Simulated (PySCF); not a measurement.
**C2H7N3OSi2: density, localisation and related maps**

The calculation's input:

```
{"job": {"kind": "nmr", "xc": "PBE0", "basis": "pcSseg-1", "every": 1, "pop": false}, "charge": 0, "multiplicity": 1}
N      4.077885     0.051386     0.109467
C      2.979977    -0.120641    -0.166535
Si     1.214787    -0.446271    -0.694790
N      0.402473     1.043795    -0.856554
C     -0.915465     1.196509    -0.271669
Si    -1.134364    -0.174044     1.039593
O     -2.535746    -0.993607     0.954666
N      0.269469    -1.084483     0.602643
H      1.258445    -1.355983    -1.850493
H      0.635036     1.729600    -1.555860
H     -0.998709     2.192294     0.170982
H     -1.691465     1.136906    -1.047057
H     -1.135244     0.265972     2.424776
H     -2.844908    -1.401299     0.149300
H      0.416659    -2.019447     0.936860
```

Command:

```sh
OMP_NUM_THREADS=1 python ens_run.py task.json out
```

Geometry: GFN2-xTB, coordinate held.

Computed with PBE0/pcSseg-1, SCF density, gas phase, non-relativistic (PySCF).

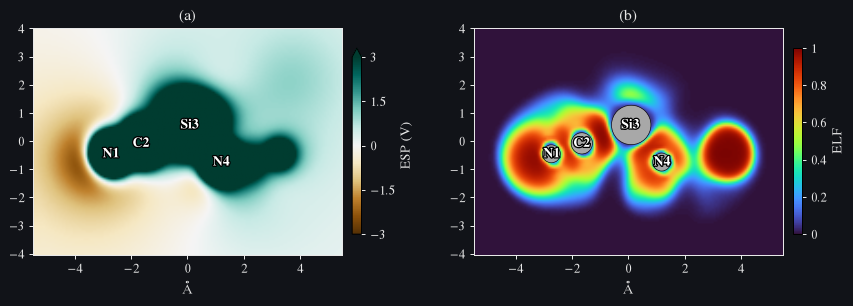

Figure 1. (a) molecular electrostatic potential; (b) ELF on the plane of atoms C2, Si3 and N4. Grey discs cover the atomic cores in the ELF map.

Question: What do the fields say about this system?

Answer: The section cuts through N, C and Si sites. C–N (1.15 Å): the ELF peaks at about 0.85 between the atoms: a multiple bond. Si–N (1.70 Å): the ELF peaks at about 0.90 between the atoms (a shared but strongly polarised pair). C–Si (1.87 Å): the ELF peaks at about 1 between the atoms: a covalent bond. The ELF also peaks beside N1, away from the bonds: lone-pair regions. In this plane, outside the dense part of the molecule, the potential is most negative (−2.3 V) near N1.

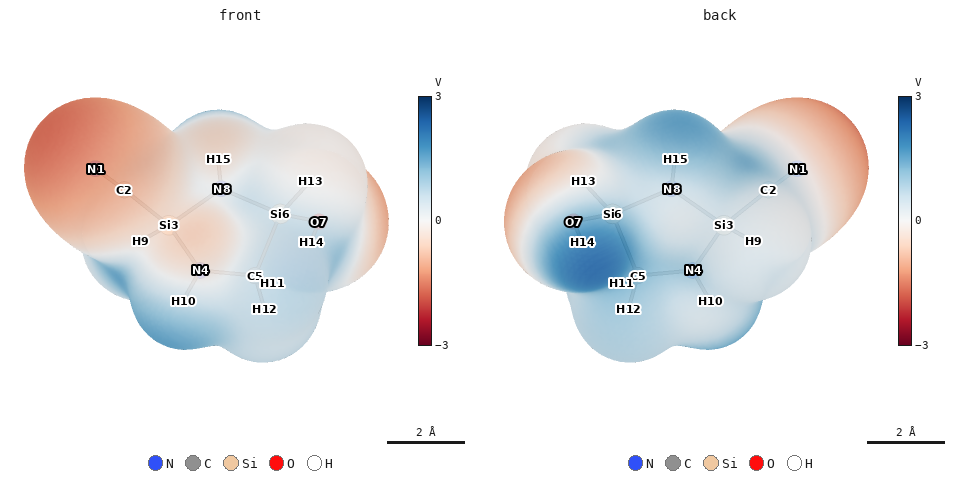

Figure 2. The molecular electrostatic potential painted on the density surface at 0.001 e/bohr³, seen from the front and from behind; red is negative and blue positive.

Question: Which sites attract a positive test charge, and which a negative one?

Answer: A positive charge is drawn to the negative regions and a negative charge to the positive ones. The most negative region (about −1.7 V) lies over N1, the most positive (about +2.3 V) over H14. N1 is a likely acceptor of a hydrogen bond.

Question: What dipole moment does the calculation give?

Answer: Its dipole moment is 4.88 D.

Timing: the PBE0/pcSseg-1 NMR shielding run behind this (15 atoms in its input) took 32 s on one thread of Arm Neoverse V1, with a peak memory of 0.82 GiB. The host was shared, so the time is rough.
